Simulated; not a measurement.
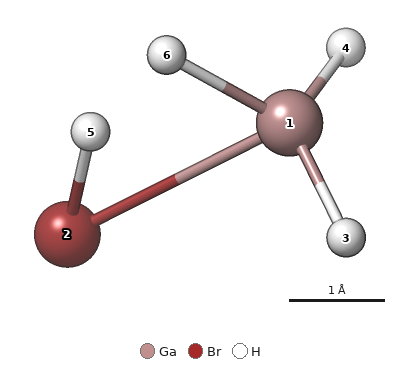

Fig. 1: The input geometry (ball-and-stick view, seen at a tilt; atoms are numbered from 1 in the order of the input). Sticks mark near contacts. Bond lengths as drawn: Br–Ga 2.86 Å, Br–H 1.54 Å and Ga–H 1.56 to 1.64 Å.

**Molecular dynamics of GaH4Br (part 1 of 4)**

System: GaH4Br.
Method: RKS PBE-D4/def2-SVPD.

It belongs to a series of runs on one base structure; here: dynamics from the highest image of the converged band. Figures and captions count atoms from 1; the log counts them from 0 in places.

The input
```yaml
crystal:
  periodic: [false, false, false]
  atoms:
    - { symbol: Ga, position_ang: [-0.369401, 0.328505, -0.615735] }
    - { symbol: Br, position_ang: [0.119968, -1.202012, 1.756032] }
    - { symbol: H, position_ang: [-0.661102, -0.795966, -1.663234] }
    - { symbol: H, position_ang: [-1.302844, 1.460668, -0.073901] }
    - { symbol: H, position_ang: [0.99462, -0.31239, 0.845378] }
    - { symbol: H, position_ang: [1.21876, 0.521396, -0.248441] }
basis:
  gaussian: { orbitals: def2-SVPD }
hamiltonian:
  xc: pbe
  dispersion: d4
md:
  timestep: 0.5
  n_steps: 200
  ensemble: nve
  temperature: 300.0
  initial_velocities: maxwell_boltzmann
  seed: 7490
```

Launch command:
```bash
dft run input.yaml --threads 2 --pin off --max-ram 3072MiB --backend cpu --events-out ev --progress --plain --runs-dir out
```

Log
```
Engine: dft, x86_64-unknown-linux-gnu
Functional definition: PBE
  parameter kappa = 0.804
  parameter beta = 0.06672455060314922
  exchange = pbe_x(kappa = kappa, mu = beta*pi^2/3)
  correlation = pbe_c(beta = beta)
1110 factors; their error is unknown
mean field evaluation 1: about -122453.4132 eV, gradient 3.2e1 eV
mean field evaluation 2: about -122452.8908 eV, gradient 4.3e1 eV
mean field evaluation 4: about -122454.9120 eV, gradient 5.1e-1 eV
mean field evaluation 8: about -122454.8752 eV, gradient 1.6e-2 eV
mean field -122454.87516335 eV, -4500.1336593574 hartree, gradient 4.5e-5 eV, S^2 0.000000; 0 other end points of the search recorded, 0 dependent functions left out
the calculation of the forces begins
reference -122454.87521233 eV, -4500.1336611575 hartree; 35, 35 occupied and 76, 76 virtual orbitals, 1110 factors
md step     0: t =     0.00 fs  T =   300.0 K  F+E_penalty+E_count = -122454.97716574 eV  E_kin = 0.155112 eV  conserved = -122454.82205374 eV  (24 SCF iters)
these checks for a lower state are left out or cut short: starts, cluster_reference, orbital_swaps, neighbouring_geometries, increment
1110 factors; their error is unknown
mean field evaluation 16: about -122454.9120 eV, gradient 3.6e-3 eV
mean field -122454.87358889 eV, -4500.1336014971 hartree, gradient 2.1e-5 eV, S^2 0.000000; 0 other end points of the search recorded, 0 dependent functions left out
the calculation of the forces begins
reference -122454.87363788 eV, -4500.1336032976 hartree; 35, 35 occupied and 76, 76 virtual orbitals, 1110 factors
md step     1: t =     0.50 fs  T =   297.0 K  F+E_penalty+E_count = -122454.97558531 eV  E_kin = 0.153535 eV  conserved = -122454.82204998 eV  (28 SCF iters)
[... from here on the SCF iterations and repeated set-up lines of each step are left out, up to the last step ...]
md step     2: t =     1.00 fs  T =   287.9 K  F+E_penalty+E_count = -122454.97089878 eV  E_kin = 0.148870 eV  conserved = -122454.82202891 eV  (28 SCF iters)
md step     3: t =     1.50 fs  T =   273.6 K  F+E_penalty+E_count = -122454.96345939 eV  E_kin = 0.141467 eV  conserved = -122454.82199234 eV  (28 SCF iters)
md step     4: t =     2.00 fs  T =   255.1 K  F+E_penalty+E_count = -122454.95386415 eV  E_kin = 0.131920 eV  conserved = -122454.82194416 eV  (28 SCF iters)
md step     5: t =     2.50 fs  T =   234.0 K  F+E_penalty+E_count = -122454.94288799 eV  E_kin = 0.120997 eV  conserved = -122454.82189059 eV  (28 SCF iters)
md step     6: t =     3.00 fs  T =   211.9 K  F+E_penalty+E_count = -122454.93138900 eV  E_kin = 0.109550 eV  conserved = -122454.82183865 eV  (28 SCF iters)
md step     7: t =     3.50 fs  T =   190.3 K  F+E_penalty+E_count = -122454.92019904 eV  E_kin = 0.098404 eV  conserved = -122454.82179455 eV  (28 SCF iters)
md step     8: t =     4.00 fs  T =   170.7 K  F+E_penalty+E_count = -122454.91001968 eV  E_kin = 0.088256 eV  conserved = -122454.82176401 eV  (28 SCF iters)
md step     9: t =     4.50 fs  T =   153.9 K  F+E_penalty+E_count = -122454.90133779 eV  E_kin = 0.079588 eV  conserved = -122454.82174968 eV  (28 SCF iters)
md step    10: t =     5.00 fs  T =   140.5 K  F+E_penalty+E_count = -122454.89438199 eV  E_kin = 0.072630 eV  conserved = -122454.82175165 eV  (28 SCF iters)
md step    11: t =     5.50 fs  T =   130.3 K  F+E_penalty+E_count = -122454.88912306 eV  E_kin = 0.067356 eV  conserved = -122454.82176707 eV  (28 SCF iters)
md step    12: t =     6.00 fs  T =   122.9 K  F+E_penalty+E_count = -122454.88531730 eV  E_kin = 0.063526 eV  conserved = -122454.82179093 eV  (28 SCF iters)
md step    13: t =     6.50 fs  T =   117.5 K  F+E_penalty+E_count = -122454.88258086 eV  E_kin = 0.060762 eV  conserved = -122454.82181840 eV  (28 SCF iters)
md step    14: t =     7.00 fs  T =   113.4 K  F+E_penalty+E_count = -122454.88047336 eV  E_kin = 0.058629 eV  conserved = -122454.82184411 eV  (28 SCF iters)
md step    15: t =     7.50 fs  T =   109.7 K  F+E_penalty+E_count = -122454.87857952 eV  E_kin = 0.056715 eV  conserved = -122454.82186418 eV  (28 SCF iters)
md step    16: t =     8.00 fs  T =   105.8 K  F+E_penalty+E_count = -122454.87657142 eV  E_kin = 0.054695 eV  conserved = -122454.82187626 eV  (28 SCF iters)
md step    17: t =     8.50 fs  T =   101.3 K  F+E_penalty+E_count = -122454.87424727 eV  E_kin = 0.052367 eV  conserved = -122454.82188007 eV  (26 SCF iters)
md step    18: t =     9.00 fs  T =    96.1 K  F+E_penalty+E_count = -122454.87154355 eV  E_kin = 0.049668 eV  conserved = -122454.82187545 eV  (29 SCF iters)
md step    19: t =     9.50 fs  T =    90.3 K  F+E_penalty+E_count = -122454.86852994 eV  E_kin = 0.046666 eV  conserved = -122454.82186382 eV  (29 SCF iters)
md step    20: t =    10.00 fs  T =    84.2 K  F+E_penalty+E_count = -122454.86538749 eV  E_kin = 0.043540 eV  conserved = -122454.82184779 eV  (29 SCF iters)
md step    21: t =    10.50 fs  T =    78.4 K  F+E_penalty+E_count = -122454.86237624 eV  E_kin = 0.040547 eV  conserved = -122454.82182904 eV  (29 SCF iters)
md step    22: t =    11.00 fs  T =    73.5 K  F+E_penalty+E_count = -122454.85980202 eV  E_kin = 0.037992 eV  conserved = -122454.82180969 eV  (29 SCF iters)
md step    23: t =    11.50 fs  T =    70.0 K  F+E_penalty+E_count = -122454.85798121 eV  E_kin = 0.036189 eV  conserved = -122454.82179223 eV  (29 SCF iters)
md step    24: t =    12.00 fs  T =    68.5 K  F+E_penalty+E_count = -122454.85720460 eV  E_kin = 0.035427 eV  conserved = -122454.82177727 eV  (29 SCF iters)
md step    25: t =    12.50 fs  T =    69.5 K  F+E_penalty+E_count = -122454.85771176 eV  E_kin = 0.035943 eV  conserved = -122454.82176835 eV  (29 SCF iters)
md step    26: t =    13.00 fs  T =    73.3 K  F+E_penalty+E_count = -122454.85965814 eV  E_kin = 0.037893 eV  conserved = -122454.82176563 eV  (29 SCF iters)
md step    27: t =    13.50 fs  T =    79.9 K  F+E_penalty+E_count = -122454.86309846 eV  E_kin = 0.041328 eV  conserved = -122454.82177000 eV  (28 SCF iters)
md step    28: t =    14.00 fs  T =    89.3 K  F+E_penalty+E_count = -122454.86797211 eV  E_kin = 0.046190 eV  conserved = -122454.82178173 eV  (28 SCF iters)
md step    29: t =    14.50 fs  T =   101.2 K  F+E_penalty+E_count = -122454.87410011 eV  E_kin = 0.052300 eV  conserved = -122454.82180030 eV  (28 SCF iters)
md step    30: t =    15.00 fs  T =   114.8 K  F+E_penalty+E_count = -122454.88119399 eV  E_kin = 0.059370 eV  conserved = -122454.82182424 eV  (28 SCF iters)
md step    31: t =    15.50 fs  T =   129.6 K  F+E_penalty+E_count = -122454.88887928 eV  E_kin = 0.067028 eV  conserved = -122454.82185138 eV  (28 SCF iters)
md step    32: t =    16.00 fs  T =   144.8 K  F+E_penalty+E_count = -122454.89673205 eV  E_kin = 0.074853 eV  conserved = -122454.82187891 eV  (28 SCF iters)
md step    33: t =    16.50 fs  T =   159.4 K  F+E_penalty+E_count = -122454.90432559 eV  E_kin = 0.082422 eV  conserved = -122454.82190328 eV  (28 SCF iters)
md step    34: t =    17.00 fs  T =   172.8 K  F+E_penalty+E_count = -122454.91128234 eV  E_kin = 0.089361 eV  conserved = -122454.82192149 eV  (28 SCF iters)
md step    35: t =    17.50 fs  T =   184.5 K  F+E_penalty+E_count = -122454.91732037 eV  E_kin = 0.095389 eV  conserved = -122454.82193176 eV  (28 SCF iters)
md step    36: t =    18.00 fs  T =   194.1 K  F+E_penalty+E_count = -122454.92228458 eV  E_kin = 0.100351 eV  conserved = -122454.82193318 eV  (25 SCF iters)
md step    37: t =    18.50 fs  T =   201.6 K  F+E_penalty+E_count = -122454.92615738 eV  E_kin = 0.104231 eV  conserved = -122454.82192674 eV  (28 SCF iters)
md step    38: t =    19.00 fs  T =   207.2 K  F+E_penalty+E_count = -122454.92904235 eV  E_kin = 0.107127 eV  conserved = -122454.82191500 eV  (28 SCF iters)
md step    39: t =    19.50 fs  T =   211.2 K  F+E_penalty+E_count = -122454.93112489 eV  E_kin = 0.109222 eV  conserved = -122454.82190265 eV  (28 SCF iters)
md step    40: t =    20.00 fs  T =   214.1 K  F+E_penalty+E_count = -122454.93261155 eV  E_kin = 0.110720 eV  conserved = -122454.82189151 eV  (28 SCF iters)
md step    41: t =    20.50 fs  T =   216.2 K  F+E_penalty+E_count = -122454.93367621 eV  E_kin = 0.111790 eV  conserved = -122454.82188615 eV  (28 SCF iters)
md step    42: t =    21.00 fs  T =   217.6 K  F+E_penalty+E_count = -122454.93440479 eV  E_kin = 0.112517 eV  conserved = -122454.82188779 eV  (28 SCF iters)
md step    43: t =    21.50 fs  T =   218.3 K  F+E_penalty+E_count = -122454.93477069 eV  E_kin = 0.112875 eV  conserved = -122454.82189588 eV  (28 SCF iters)
md step    44: t =    22.00 fs  T =   218.0 K  F+E_penalty+E_count = -122454.93463904 eV  E_kin = 0.112730 eV  conserved = -122454.82190930 eV  (28 SCF iters)
md step    45: t =    22.50 fs  T =   216.4 K  F+E_penalty+E_count = -122454.93379594 eV  E_kin = 0.111872 eV  conserved = -122454.82192440 eV  (28 SCF iters)
md step    46: t =    23.00 fs  T =   212.9 K  F+E_penalty+E_count = -122454.93200255 eV  E_kin = 0.110066 eV  conserved = -122454.82193698 eV  (28 SCF iters)
md step    47: t =    23.50 fs  T =   207.2 K  F+E_penalty+E_count = -122454.92905625 eV  E_kin = 0.107113 eV  conserved = -122454.82194365 eV  (28 SCF iters)
md step    48: t =    24.00 fs  T =   199.0 K  F+E_penalty+E_count = -122454.92484548 eV  E_kin = 0.102904 eV  conserved = -122454.82194189 eV  (28 SCF iters)
md step    49: t =    24.50 fs  T =   188.5 K  F+E_penalty+E_count = -122454.91938969 eV  E_kin = 0.097459 eV  conserved = -122454.82193090 eV  (28 SCF iters)
md step    50: t =    25.00 fs  T =   175.9 K  F+E_penalty+E_count = -122454.91285572 eV  E_kin = 0.090945 eV  conserved = -122454.82191075 eV  (28 SCF iters)
md step    51: t =    25.50 fs  T =   161.8 K  F+E_penalty+E_count = -122454.90555303 eV  E_kin = 0.083670 eV  conserved = -122454.82188323 eV  (28 SCF iters)
md step    52: t =    26.00 fs  T =   147.1 K  F+E_penalty+E_count = -122454.89790666 eV  E_kin = 0.076056 eV  conserved = -122454.82185107 eV  (28 SCF iters)
md step    53: t =    26.50 fs  T =   132.7 K  F+E_penalty+E_count = -122454.89041493 eV  E_kin = 0.068597 eV  conserved = -122454.82181773 eV  (28 SCF iters)
md step    54: t =    27.00 fs  T =   119.5 K  F+E_penalty+E_count = -122454.88359634 eV  E_kin = 0.061809 eV  conserved = -122454.82178699 eV  (25 SCF iters)
md step    55: t =    27.50 fs  T =   108.6 K  F+E_penalty+E_count = -122454.87793109 eV  E_kin = 0.056169 eV  conserved = -122454.82176232 eV  (28 SCF iters)
md step    56: t =    28.00 fs  T =   100.7 K  F+E_penalty+E_count = -122454.87380466 eV  E_kin = 0.052056 eV  conserved = -122454.82174827 eV  (28 SCF iters)
md step    57: t =    28.50 fs  T =    96.1 K  F+E_penalty+E_count = -122454.87145056 eV  E_kin = 0.049705 eV  conserved = -122454.82174528 eV  (28 SCF iters)
md step    58: t =    29.00 fs  T =    95.1 K  F+E_penalty+E_count = -122454.87091564 eV  E_kin = 0.049160 eV  conserved = -122454.82175590 eV  (28 SCF iters)
md step    59: t =    29.50 fs  T =    97.2 K  F+E_penalty+E_count = -122454.87203255 eV  E_kin = 0.050252 eV  conserved = -122454.82178057 eV  (28 SCF iters)
md step    60: t =    30.00 fs  T =   101.7 K  F+E_penalty+E_count = -122454.87442051 eV  E_kin = 0.052603 eV  conserved = -122454.82181743 eV  (28 SCF iters)
md step    61: t =    30.50 fs  T =   107.6 K  F+E_penalty+E_count = -122454.87751536 eV  E_kin = 0.055653 eV  conserved = -122454.82186233 eV  (28 SCF iters)
md step    62: t =    31.00 fs  T =   113.6 K  F+E_penalty+E_count = -122454.88063280 eV  E_kin = 0.058723 eV  conserved = -122454.82190988 eV  (28 SCF iters)
md step    63: t =    31.50 fs  T =   118.2 K  F+E_penalty+E_count = -122454.88305771 eV  E_kin = 0.061107 eV  conserved = -122454.82195035 eV  (28 SCF iters)
md step    64: t =    32.00 fs  T =   120.3 K  F+E_penalty+E_count = -122454.88416961 eV  E_kin = 0.062190 eV  conserved = -122454.82197995 eV  (28 SCF iters)
md step    65: t =    32.50 fs  T =   119.1 K  F+E_penalty+E_count = -122454.88355293 eV  E_kin = 0.061563 eV  conserved = -122454.82198945 eV  (28 SCF iters)
md step    66: t =    33.00 fs  T =   114.4 K  F+E_penalty+E_count = -122454.88111181 eV  E_kin = 0.059137 eV  conserved = -122454.82197450 eV  (28 SCF iters)
md step    67: t =    33.50 fs  T =   106.8 K  F+E_penalty+E_count = -122454.87713096 eV  E_kin = 0.055196 eV  conserved = -122454.82193546 eV  (28 SCF iters)
md step    68: t =    34.00 fs  T =    97.5 K  F+E_penalty+E_count = -122454.87226768 eV  E_kin = 0.050390 eV  conserved = -122454.82187753 eV  (28 SCF iters)
md step    69: t =    34.50 fs  T =    88.3 K  F+E_penalty+E_count = -122454.86746303 eV  E_kin = 0.045652 eV  conserved = -122454.82181132 eV  (28 SCF iters)
md step    70: t =    35.00 fs  T =    81.3 K  F+E_penalty+E_count = -122454.86377677 eV  E_kin = 0.042027 eV  conserved = -122454.82175013 eV  (28 SCF iters)
md step    71: t =    35.50 fs  T =    78.3 K  F+E_penalty+E_count = -122454.86218131 eV  E_kin = 0.040475 eV  conserved = -122454.82170647 eV  (28 SCF iters)
md step    72: t =    36.00 fs  T =    80.6 K  F+E_penalty+E_count = -122454.86336569 eV  E_kin = 0.041676 eV  conserved = -122454.82168977 eV  (25 SCF iters)
md step    73: t =    36.50 fs  T =    88.8 K  F+E_penalty+E_count = -122454.86759736 eV  E_kin = 0.045895 eV  conserved = -122454.82170256 eV  (28 SCF iters)
md step    74: t =    37.00 fs  T =   102.4 K  F+E_penalty+E_count = -122454.87467996 eV  E_kin = 0.052939 eV  conserved = -122454.82174078 eV  (27 SCF iters)
md step    75: t =    37.50 fs  T =   120.3 K  F+E_penalty+E_count = -122454.88400922 eV  E_kin = 0.062213 eV  conserved = -122454.82179670 eV  (27 SCF iters)
md step    76: t =    38.00 fs  T =   140.9 K  F+E_penalty+E_count = -122454.89469848 eV  E_kin = 0.072838 eV  conserved = -122454.82185998 eV  (27 SCF iters)
md step    77: t =    38.50 fs  T =   162.1 K  F+E_penalty+E_count = -122454.90573904 eV  E_kin = 0.083818 eV  conserved = -122454.82192057 eV  (27 SCF iters)
md step    78: t =    39.00 fs  T =   182.2 K  F+E_penalty+E_count = -122454.91615452 eV  E_kin = 0.094183 eV  conserved = -122454.82197106 eV  (27 SCF iters)
md step    79: t =    39.50 fs  T =   199.4 K  F+E_penalty+E_count = -122454.92512145 eV  E_kin = 0.103115 eV  conserved = -122454.82200671 eV  (27 SCF iters)
md step    80: t =    40.00 fs  T =   212.8 K  F+E_penalty+E_count = -122454.93204700 eV  E_kin = 0.110022 eV  conserved = -122454.82202549 eV  (27 SCF iters)
md step    81: t =    40.50 fs  T =   221.6 K  F+E_penalty+E_count = -122454.93660397 eV  E_kin = 0.114576 eV  conserved = -122454.82202770 eV  (27 SCF iters)
md step    82: t =    41.00 fs  T =   225.7 K  F+E_penalty+E_count = -122454.93873090 eV  E_kin = 0.116715 eV  conserved = -122454.82201607 eV  (27 SCF iters)
md step    83: t =    41.50 fs  T =   225.5 K  F+E_penalty+E_count = -122454.93860157 eV  E_kin = 0.116610 eV  conserved = -122454.82199173 eV  (27 SCF iters)
md step    84: t =    42.00 fs  T =   221.7 K  F+E_penalty+E_count = -122454.93658503 eV  E_kin = 0.114626 eV  conserved = -122454.82195930 eV  (26 SCF iters)
md step    85: t =    42.50 fs  T =   215.2 K  F+E_penalty+E_count = -122454.93318387 eV  E_kin = 0.111262 eV  conserved = -122454.82192227 eV  (26 SCF iters)
md step    86: t =    43.00 fs  T =   207.1 K  F+E_penalty+E_count = -122454.92897293 eV  E_kin = 0.107088 eV  conserved = -122454.82188499 eV  (26 SCF iters)
md step    87: t =    43.50 fs  T =   198.6 K  F+E_penalty+E_count = -122454.92453348 eV  E_kin = 0.102682 eV  conserved = -122454.82185159 eV  (24 SCF iters)
md step    88: t =    44.00 fs  T =   190.6 K  F+E_penalty+E_count = -122454.92039039 eV  E_kin = 0.098565 eV  conserved = -122454.82182491 eV  (24 SCF iters)
md step    89: t =    44.50 fs  T =   184.0 K  F+E_penalty+E_count = -122454.91696001 eV  E_kin = 0.095152 eV  conserved = -122454.82180798 eV  (24 SCF iters)
md step    90: t =    45.00 fs  T =   179.3 K  F+E_penalty+E_count = -122454.91450795 eV  E_kin = 0.092706 eV  conserved = -122454.82180238 eV  (24 SCF iters)
md step    91: t =    45.50 fs  T =   176.6 K  F+E_penalty+E_count = -122454.91312684 eV  E_kin = 0.091319 eV  conserved = -122454.82180798 eV  (24 SCF iters)
md step    92: t =    46.00 fs  T =   175.8 K  F+E_penalty+E_count = -122454.91273751 eV  E_kin = 0.090914 eV  conserved = -122454.82182319 eV  (24 SCF iters)
md step    93: t =    46.50 fs  T =   176.5 K  F+E_penalty+E_count = -122454.91311521 eV  E_kin = 0.091270 eV  conserved = -122454.82184480 eV  (24 SCF iters)
md step    94: t =    47.00 fs  T =   178.1 K  F+E_penalty+E_count = -122454.91394031 eV  E_kin = 0.092072 eV  conserved = -122454.82186844 eV  (24 SCF iters)
md step    95: t =    47.50 fs  T =   179.8 K  F+E_penalty+E_count = -122454.91486553 eV  E_kin = 0.092976 eV  conserved = -122454.82188960 eV  (24 SCF iters)
md step    96: t =    48.00 fs  T =   181.2 K  F+E_penalty+E_count = -122454.91558477 eV  E_kin = 0.093680 eV  conserved = -122454.82190464 eV  (24 SCF iters)
md step    97: t =    48.50 fs  T =   181.8 K  F+E_penalty+E_count = -122454.91588532 eV  E_kin = 0.093973 eV  conserved = -122454.82191261 eV  (24 SCF iters)
md step    98: t =    49.00 fs  T =   181.3 K  F+E_penalty+E_count = -122454.91566334 eV  E_kin = 0.093748 eV  conserved = -122454.82191564 eV  (25 SCF iters)
md step    99: t =    49.50 fs  T =   179.8 K  F+E_penalty+E_count = -122454.91489334 eV  E_kin = 0.092976 eV  conserved = -122454.82191697 eV  (25 SCF iters)
md step   100: t =    50.00 fs  T =   177.2 K  F+E_penalty+E_count = -122454.91356675 eV  E_kin = 0.091644 eV  conserved = -122454.82192245 eV  (25 SCF iters)
md step   101: t =    50.50 fs  T =   173.5 K  F+E_penalty+E_count = -122454.91161472 eV  E_kin = 0.089681 eV  conserved = -122454.82193365 eV  (25 SCF iters)
md step   102: t =    51.00 fs  T =   168.1 K  F+E_penalty+E_count = -122454.90887209 eV  E_kin = 0.086921 eV  conserved = -122454.82195119 eV  (25 SCF iters)
md step   103: t =    51.50 fs  T =   160.8 K  F+E_penalty+E_count = -122454.90509232 eV  E_kin = 0.083124 eV  conserved = -122454.82196807 eV  (25 SCF iters)
md step   104: t =    52.00 fs  T =   151.0 K  F+E_penalty+E_count = -122454.90004238 eV  E_kin = 0.078066 eV  conserved = -122454.82197593 eV  (25 SCF iters)
md step   105: t =    52.50 fs  T =   138.6 K  F+E_penalty+E_count = -122454.89363368 eV  E_kin = 0.071668 eV  conserved = -122454.82196571 eV  (25 SCF iters)
md step   106: t =    53.00 fs  T =   124.0 K  F+E_penalty+E_count = -122454.88605004 eV  E_kin = 0.064117 eV  conserved = -122454.82193341 eV  (24 SCF iters)
md step   107: t =    53.50 fs  T =   108.2 K  F+E_penalty+E_count = -122454.87781109 eV  E_kin = 0.055930 eV  conserved = -122454.82188123 eV  (25 SCF iters)
```

Time and hardware: the PBE-D4/def2-SVPD dynamics run behind this (6 atoms in its input) took 5 min of wall time on 2 threads of Intel Xeon Platinum 8375C (Ice Lake), with a peak memory of 0.18 GiB. The host was shared, so the time is rough. The program was a development build.
